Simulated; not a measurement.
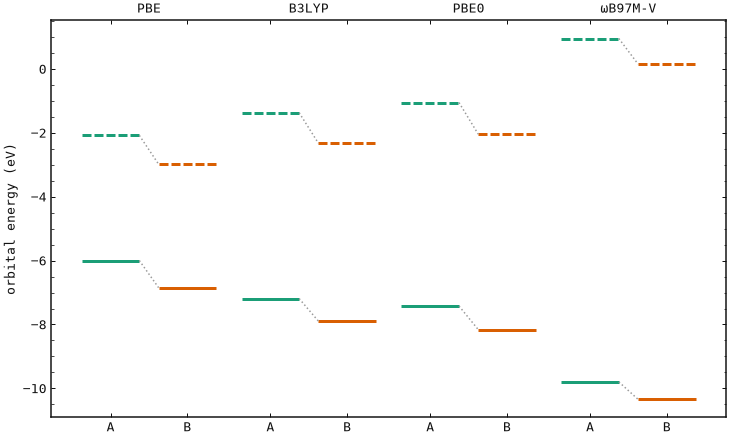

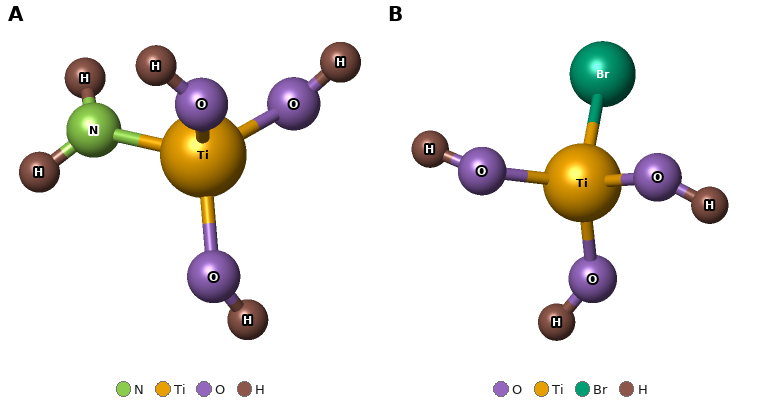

One change: A, TiNH₅O₃ (SMILES [NH2][Ti]([OH])([OH])[OH]), becomes B, TiH₃O₃Br (SMILES [OH][Ti]([OH])([OH])[Br]). NH₂ on Ti is replaced by Br. HOMO (solid) and LUMO (dashed) computed in def2-TZVPP at PBE0-D4/def2-TZVP geometries, both minima by their frequencies, gas phase. Empty levels above zero depend strongly on the basis.

**What does the change do to HOMO and LUMO?**

PBE: the HOMO falls by 0.85 eV, the LUMO falls by 0.90 eV, and the separation goes from 3.92 to 3.87 eV. B3LYP: the HOMO falls by 0.70 eV, the LUMO falls by 0.95 eV, and the separation goes from 5.82 to 5.57 eV. PBE0: the HOMO falls by 0.74 eV, the LUMO falls by 0.99 eV, and the separation goes from 6.37 to 6.12 eV. ωB97M-V: the HOMO falls by 0.55 eV, the LUMO falls by 0.80 eV, and the separation goes from 10.75 to 10.50 eV.

**Do the functionals agree on the effect?**

They agree on the direction for both levels; the HOMO shift lies between −0.85 and −0.55 eV and the LUMO shift between −0.99 and −0.80 eV, while the separations themselves differ by up to 6.8 eV between functionals.
